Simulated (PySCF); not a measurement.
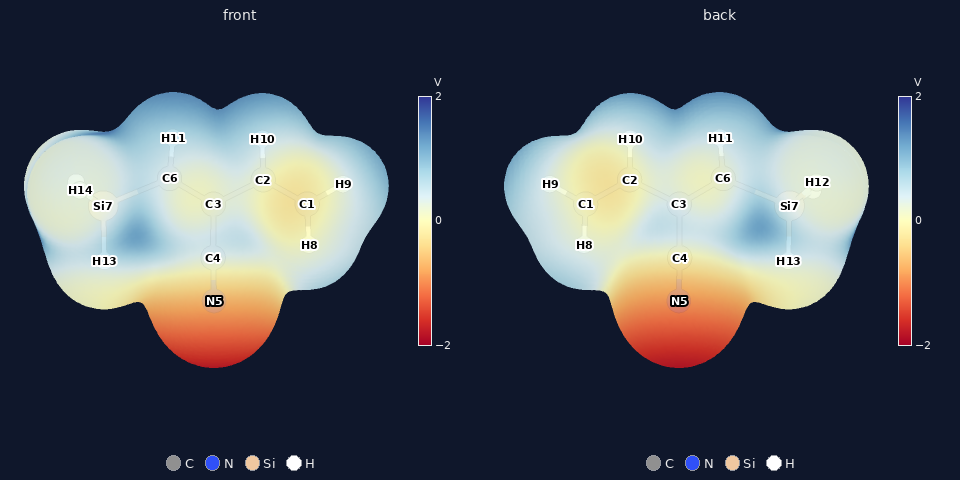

Figure 1: C5H7NSi. The molecular electrostatic potential painted on the density surface at 0.002 e/bohr³, seen from the front and from behind; red is negative and blue positive.

Geometry: GFN2-xTB.

Computed with CAM-B3LYP/def2-SVPD, SCF density, gas phase in PySCF 2.14.0.

Input

```
{"job": {"kind": "uv", "xc": "CAM-B3LYP", "basis": "def2-SVPD", "nstates": 8, "ntriplets": 3}, "charge": 0, "multiplicity": 1}
C     -2.758035     0.034335     0.147788
C     -1.614210    -0.635228     0.058871
C     -0.295003    -0.014004     0.012912
C     -0.263451     1.402421     0.065053
N     -0.268408     2.548208     0.107626
C      0.848011    -0.720311    -0.074291
Si     2.600248    -0.035175    -0.140191
H     -2.783296     1.110998     0.192042
H     -3.707019    -0.473041     0.178694
H     -1.609458    -1.717225     0.014943
H      0.742428    -1.799762    -0.110974
H      3.172926    -0.463061    -1.419798
H      2.600621     1.417370    -0.020946
H      3.333968    -0.655998     0.966106
```

Run with:

```sh
OMP_NUM_THREADS=1 python probes_run.py task.json out
```

**Describe the electrostatic potential map.**

The most negative region (about −1.8 V) lies over N5, the most positive (about +1.4 V) over Si7. N5 is a likely acceptor of a hydrogen bond.

Timing: the TDDFT CAM-B3LYP/def2-SVPD run behind this (14 atoms in its input) took 57 s (wall time) on one thread of Intel Xeon at 2.7 GHz, with a peak memory of 0.91 GiB. The host was shared, so the time is rough.
